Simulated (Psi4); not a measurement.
**Run report: CH$_{4}$FSi (charge −1), field calculation**

- system: CH$_{4}$FSi, charge −1
- method: LCCSD/pcseg-1, RHF, in an applied electric field (Psi4 1.11)

The geometry comes from this level: GFN2-xTB.

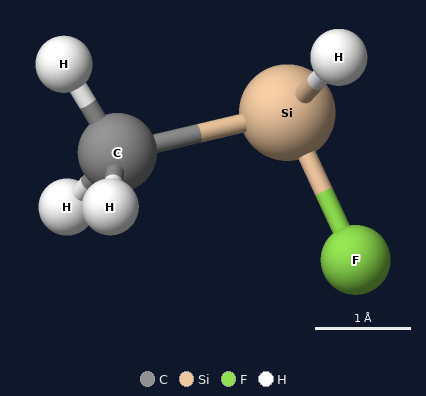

**Figure 1.** The structure as given in the input (ball-and-stick view, seen at a tilt). Bond lengths as drawn: C–H 1.09 to 1.10 Å, C–Si 1.92 Å, F–Si 1.73 Å and H–Si 1.52 Å.

Input file (ch4fsi.py)
```python
import psi4

psi4.set_memory(1600000000)
psi4.set_num_threads(1)
psi4.core.set_output_file('run.log', False)

mol = psi4.geometry("""
-1 1
C     -1.16974047     0.70821266    -0.55206459
Si     1.88141133    -1.25632772    -0.56929889
F      1.17004283    -3.29528552     1.87411699
H     -2.73783521    -0.33782634    -1.40527594
H     -0.89455855     2.40633945    -1.70453296
H     -1.80723958     1.33235140     1.32116423
H      3.55791966     0.44253606     1.03589117
units au
symmetry c1
no_reorient
no_com
""")

psi4.set_options(dict(basis='pcseg-1', scf_type='pk', perturb_h=True, perturb_with='dipole', perturb_dipole=[0.005, 0.0, 0.0], e_convergence=1e-11))

E, wfn = psi4.energy('lccsd', molecule=mol, return_wfn=True)
print('E =', round(E, 9))
```

Launched with:
```bash
python ch4fsi.py
```

What the program printed
```
=> Loading Basis Set <=

    Name: PCSEG-1
    Role: ORBITAL
    Keyword: BASIS

         ---------------------------------------------------------
                                   SCF
                              RHF Reference
                        1 Threads,   1525 MiB Core
         ---------------------------------------------------------

  ==> Geometry <==

    Molecular point group: c1
    Full point group: C1

    Geometry (in Bohr), charge = -1, multiplicity = 1:

       Center              X                  Y                   Z               Mass
    ------------   -----------------  -----------------  -----------------  -----------------
         C           -1.169740470000     0.708212660000    -0.552064590000    12.000000000000
         SI           1.881411330000    -1.256327720000    -0.569298890000    27.976926534650
         F            1.170042830000    -3.295285520000     1.874116990000    18.998403162730
         H           -2.737835210000    -0.337826340000    -1.405275940000     1.007825032230
         H           -0.894558550000     2.406339450000    -1.704532960000     1.007825032230
         H           -1.807239580000     1.332351400000     1.321164230000     1.007825032230
         H            3.557919660000     0.442536060000     1.035891170000     1.007825032230

  Running in c1 symmetry.

  Rotational constants: A =      0.53809  B =      0.14206  C =      0.12056 [cm^-1]
  Rotational constants: A =  16131.39788  B =   4258.80604  C =   3614.19169 [MHz]
  Nuclear repulsion =  103.588177136397263

  Charge       = -1
  Multiplicity = 1
  Electrons    = 34
  Nalpha       = 17
  Nbeta        = 17

  ==> Algorithm <==

  SCF Algorithm Type is PK.
  DIIS enabled.
  MOM disabled.
  Fractional occupation disabled.
  Guess Type is SAD.
  Energy threshold   = 1.00e-11
  Density threshold  = 1.00e-08
  Integral threshold = 1.00e-12

  ==> Primary Basis <==

  Basis Set: PCSEG-1
    Blend: PCSEG-1
    Number of shells: 32
    Number of basis functions: 66
    Number of Cartesian functions: 69
    Spherical Harmonics?: true
    Max angular momentum: 2

  ==> Integral Setup <==

  Using in-core PK algorithm.
   Calculation information:
      Number of atoms:                   7
      Number of AO shells:              32
      Number of primitives:             68
      Number of atomic orbitals:        69
      Number of basis functions:        66

      Integral cutoff                 1.00e-12
      Number of threads:                 1

  Performing in-core PK
  Using 4890732 doubles for integral storage.
  We computed 133689 shell quartets total.
  Whereas there are 139656 unique shell quartets.

  ==> DiskJK: Disk-Based J/K Matrices <==

    J tasked:                  Yes
    K tasked:                  Yes
    wK tasked:                  No
    Memory [MiB]:             1144
    Schwarz Cutoff:          1E-12

  Perturbing V by 0.005000 mu(x).
  Minimum eigenvalue in the overlap matrix is 1.4750216819E-02.
  Reciprocal condition number of the overlap matrix is 2.8073061775E-03.
    Using symmetric orthogonalization.

  ==> Pre-Iterations <==

  SCF Guess: Superposition of Atomic Densities via on-the-fly atomic UHF (no occupation information).

   -------------------------
    Irrep   Nso     Nmo
   -------------------------
     A         66      66
   -------------------------
    Total      66      66
   -------------------------

  ==> Iterations <==

                        Total Energy        Delta E     RMS |[F,P]|

   @RHF iter SAD:  -427.54783829543931   -4.27548e+02   0.00000e+00
   @RHF iter   1:  -428.40720476101569   -8.59366e-01   7.42922e-03 DIIS/ADIIS
   @RHF iter   2:  -428.51027432650557   -1.03070e-01   4.03674e-03 DIIS/ADIIS
   @RHF iter   3:  -428.53812769709322   -2.78534e-02   5.54460e-04 DIIS/ADIIS
   @RHF iter   4:  -428.53926384844351   -1.13615e-03   2.18254e-04 DIIS/ADIIS
   @RHF iter   5:  -428.53941205258451   -1.48204e-04   4.58796e-05 DIIS
   @RHF iter   6:  -428.53942164752425   -9.59494e-06   1.04892e-05 DIIS
   @RHF iter   7:  -428.53942247457894   -8.27055e-07   2.58796e-06 DIIS
   @RHF iter   8:  -428.53942254462396   -7.00450e-08   8.02862e-07 DIIS
   @RHF iter   9:  -428.53942255219857   -7.57461e-09   1.97131e-07 DIIS
   @RHF iter  10:  -428.53942255268100   -4.82430e-10   4.44287e-08 DIIS
   @RHF iter  11:  -428.53942255270368   -2.26805e-11   9.96353e-09 DIIS
   @RHF iter  12:  -428.53942255270442   -7.38964e-13   1.91216e-09 DIIS
  Energy and wave function converged.

  ==> Post-Iterations <==

    Orbital Energies [Eh]
    ---------------------

    Doubly Occupied:

       1A    -68.539381     2A    -26.001570     3A    -11.007504
       4A     -5.898758     5A     -4.013793     6A     -4.012642
       7A     -4.011155     8A     -1.316836     9A     -0.749242
      10A     -0.493261    11A     -0.410356    12A     -0.407080
      13A     -0.370392    14A     -0.361386    15A     -0.336173
      16A     -0.229424    17A     -0.069779

    Virtual:

      18A      0.307033    19A      0.319154    20A      0.362401
      21A      0.387840    22A      0.402818    23A      0.424507
      24A      0.508035    25A      0.602773    26A      0.645989
      27A      0.657549    28A      0.737126    29A      0.785543
      30A      0.861709    31A      0.947123    32A      1.048037
      33A      1.070237    34A      1.077213    35A      1.113835
      36A      1.125786    37A      1.151991    38A      1.333105
      39A      1.389257    40A      1.452725    41A      1.649704
      42A      1.664783    43A      1.717065    44A      1.851999
      45A      1.858382    46A      2.346534    47A      2.365725
      48A      2.385032    49A      2.424537    50A      2.443467
      51A      2.467907    52A      2.588065    53A      2.640010
      54A      2.653581    55A      2.925100    56A      3.002689
      57A      3.042495    58A      3.062651    59A      3.107042
      60A      3.160337    61A      3.176016    62A      3.193297
      63A      3.527654    64A      3.567850    65A      3.774764
      66A      3.788291

    Final Occupation by Irrep:
              A
    DOCC [    17 ]
    NA   [    17 ]
    NB   [    17 ]

  @RHF Final Energy:  -428.53942255270442

   => Energetics <=

    Nuclear Repulsion Energy =            103.5881771363972632
    One-Electron Energy =                -807.7977359967457005
    Two-Electron Energy =                 275.6701363076440430
    Total Energy =                       -428.5394225527044227

Computation Completed

Properties will be evaluated at   0.000000,   0.000000,   0.000000 [a0]

Properties computed using the SCF density matrix

 Multipole Moments:

 ------------------------------------------------------------------------------------
     Multipole            Electronic (a.u.)      Nuclear  (a.u.)        Total (a.u.)
 ------------------------------------------------------------------------------------

 L = 1.  Multiply by 2.5417464519 to convert [e a0] to [Debye]
 Dipole X            :        -29.9936386           27.9699876           -2.0236511
 Dipole Y            :         40.9378257          -39.1534812            1.7843444
 Dipole Z            :         -4.7780360            4.8317274            0.0536915
 Magnitude           :                                                    2.6985054

 ------------------------------------------------------------------------------------

	total time  =          1 seconds =       0.02 minutes
 MINTS: Wrapper to libmints.

   Calculation information:
      Number of threads:                 1
      Number of atoms:                   7
      Number of AO shells:              32
      Number of SO shells:              32
      Number of primitives:             68
      Number of atomic orbitals:        69
      Number of basis functions:        66

      Number of irreps:                  1
      Integral cutoff                 1.00e-12
      Number of functions per irrep: [  66 ]

 OEINTS: Overlap, kinetic, potential, dipole, and quadrupole integrals
         stored in file 35.

      Computing two-electron integrals...done
      Computed 2310898 non-zero two-electron integrals.
        Stored in file 33.

        ==> Transform all two-electron integrals <==

	Presorting SO-basis two-electron integrals.
	Sorting File: SO Ints (nn|nn) nbuckets = 1
	Constructing frozen core operators
	Starting first half-transformation.
	Sorting half-transformed integrals.
	First half integral transformation complete.
	Starting second half-transformation.
	Two-electron integral transformation complete.

	total time  =          0 seconds =       0.00 minutes

        **********************************************************
        *                                                        *
        *                   CCSD Integral Sort                   *
        *                                                        *
        **********************************************************

        CC integral sort will use                     68.69 mb

        Number of (ab|cd) temporary files:                2
        Number of (ab|ci) temporary files:                3
        Starting temporary file number:                 270

        Initial sort........done.

        Sort (IJ|KL)........done.
        Sort (IJ|KA) 1/2....done.
        Sort (IJ|KA) 2/2....done.
        Sort (IA|JB)........done.
        Sort (IJ|AB)........done.
        Sort (IA|BC) 1/3....done.
        Sort (IA|BC) 2/3....done.
        Sort (IA|BC) 3/3....done.
        Sort (AB|CD) 1/2....done.
        Sort (AB|CD) 2/2....done.

	total time  =          1 seconds =       0.02 minutes

        *******************************************************
        *                                                     *
        *                       CEPA(0)                       *
        *        Coupled Electron Pair Approximation          *
        *                  (Linearized CCSD)                  *
        *                                                     *
        *                                                     *
        *******************************************************

  ==> Input parameters <==

        Freeze core orbitals?                  no
        Use frozen natural orbitals?           no
        r_convergence:                  1.000e-07
        e_convergence:                  1.000e-11
        Number of DIIS vectors:                 8
        Number of frozen core orbitals:         0
        Number of active occupied orbitals:    17
        Number of active virtual orbitals:     49
        Number of frozen virtual orbitals:      0

  ==> Memory <==

        available memory =                           1525.88 mb
        minimum memory requirements for QCISD =        15.94 mb
        (T) algorithm:                                 12.62 mb (low-memory)
        memory requirements for QCISD(T) =             12.62 mb

  ==> Define tiling <==

        v(ab,cd) diagrams will be evaluated in   1 blocks.
        v(ab,ci) diagrams will be evaluated in   1 blocks over ov2.
        v(ab,ci) diagrams will be evaluated in   1 blocks over ov.

  Allocate cpu memory (    31.20 mb).....done.
  Initialize cpu memory..................done.

  Begin CEPA(0) iterations

   Iter  DIIS          Energy       d(Energy)          |d(T)|     time
      0   0 1   -0.4422249875   -0.4422249875    0.3249891207        0
      1   1 1   -0.4638987153   -0.0216737279    0.0722292682        0
      2   2 1   -0.4806452604   -0.0167465451    0.0285363952        0
      3   3 1   -0.4830680749   -0.0024228145    0.0136707212        0
      4   4 1   -0.4835707658   -0.0005026909    0.0042803597        0
      5   5 1   -0.4836319841   -0.0000612183    0.0020367308        1
      6   6 1   -0.4836444353   -0.0000124512    0.0008665569        0
      7   7 1   -0.4836471373   -0.0000027020    0.0004071514        0
      8   8 1   -0.4836476342   -0.0000004968    0.0002017676        0
      9   8 2   -0.4836477698   -0.0000001356    0.0000971818        0
     10   8 3   -0.4836477993   -0.0000000295    0.0000463260        0
     11   8 4   -0.4836478063   -0.0000000069    0.0000225817        1
     12   8 5   -0.4836478080   -0.0000000018    0.0000098079        0
     13   8 6   -0.4836478083   -0.0000000003    0.0000050396        0
     14   8 7   -0.4836478084   -0.0000000001    0.0000026369        0
     15   8 8   -0.4836478084   -0.0000000000    0.0000012911        0
     16   8 1   -0.4836478084   -0.0000000000    0.0000006035        0
     17   8 2   -0.4836478084   -0.0000000000    0.0000002687        0
     18   8 3   -0.4836478084   -0.0000000000    0.0000001299        1
     19   8 4   -0.4836478084   -0.0000000000    0.0000000572        0

  CEPA(0) iterations converged!

  CEPA(0) variational energy:      -0.483647808449
  CEPA(0) transition energy:       -0.483647807498

        OS SCS-MP2 correlation energy:          -0.403350715797
        SS SCS-MP2 correlation energy:          -0.035366463662
        SCS-MP2 correlation energy:             -0.438717179459
      * SCS-MP2 total energy:                 -428.978139732163

        OS MP2 correlation energy:              -0.336125596497
        SS MP2 correlation energy:              -0.106099390986
        MP2 correlation energy:                 -0.442224987484
      * MP2 total energy:                     -428.981647540188

        OS CEPA(0) correlation energy:          -0.386296912218
        SS CEPA(0) correlation energy:          -0.097350895280
        CEPA(0) correlation energy:             -0.483647808449
      * CEPA(0) total energy:                 -429.023070361154

  Total time for CEPA(0) iterations:       2.03 s (user)
                                        0.71 s (system)
                                           3 s (total)

  Time per iteration:                   0.11 s (user)
                                        0.04 s (system)
                                        0.16 s (total)

	total time  =          3 seconds =       0.05 minutes
```

Standard output
```
E = -429.023070361
```

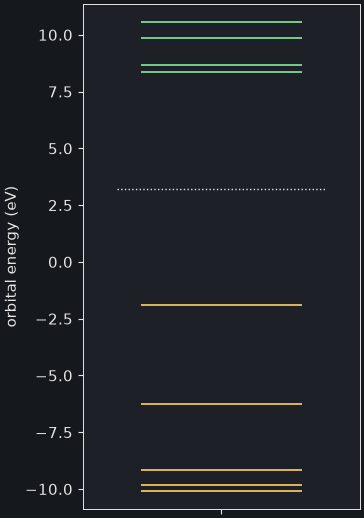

**Figure 2.** Orbital energies near the frontier (SCF reference); the dotted line parts filled from empty levels, and levels within 0.02 eV of each other stand side by side. Highest filled −1.90 eV, lowest empty 8.35 eV, 10.25 eV apart.

Key numbers

- outcome: converged
- total energy: −429.023070 hartree
- SCF energy: −428.539423 hartree
- MP2 energy: −428.981648 hartree
- correlation energy: −0.483648 hartree
- basis functions: 66
- HOMO of the SCF reference: −1.90 eV
- LUMO of the SCF reference: 8.35 eV
- hardware: 1 thread of Intel Xeon (Granite Rapids), 64 GiB of memory available, shared host
- wall time: 6.9 s
- peak memory: 0.33 GiB

Remarks

Settings chosen away from the usual ones: e_convergence set to 1e-11.
